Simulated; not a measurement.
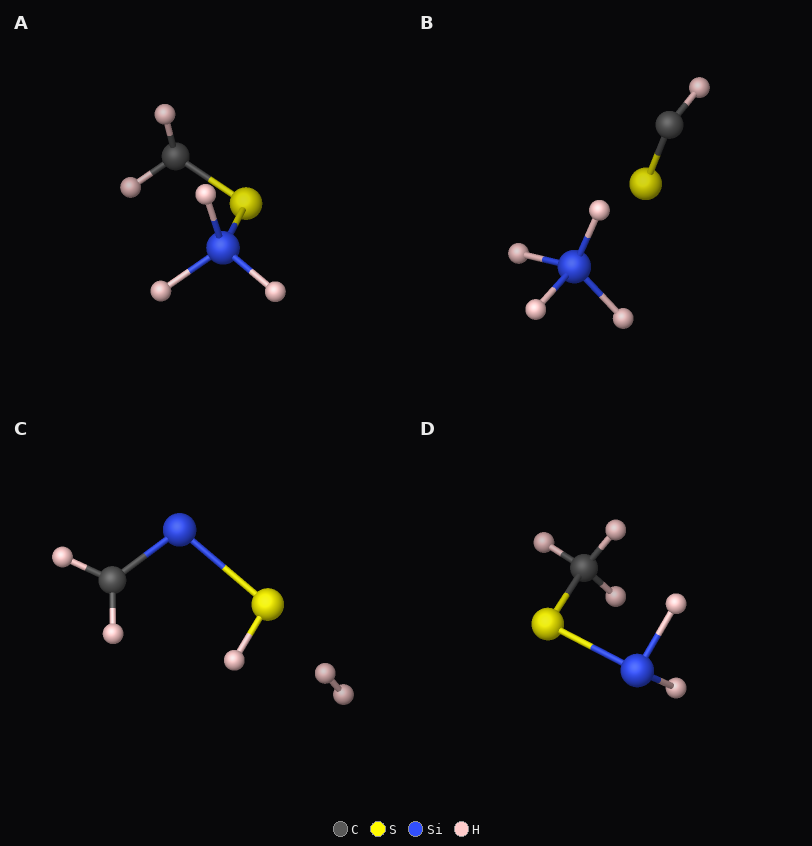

4 stationary structures of one formula. State: charge −1, singlet. Geometries: PBE-D4/def2-SVPD. Electronic energies: PBE-D4/def2-SVPD, without zero-point energy. No frequency run is at hand to confirm each as a minimum. Each is one conformer, not always the lowest.

Rank them by energy, lowest first.

D is lowest (Cs); C lies 1.083 eV above it (C1), A lies 1.238 eV above it, B lies 2.805 eV above it (Cs).

Time and hardware: 4 timed runs behind this (inputs of 8 atoms) took 17 s to 1.9 min of wall time each, on 2 threads of Arm Neoverse V1. The hosts were shared, so the times are rough. The program was a development build.
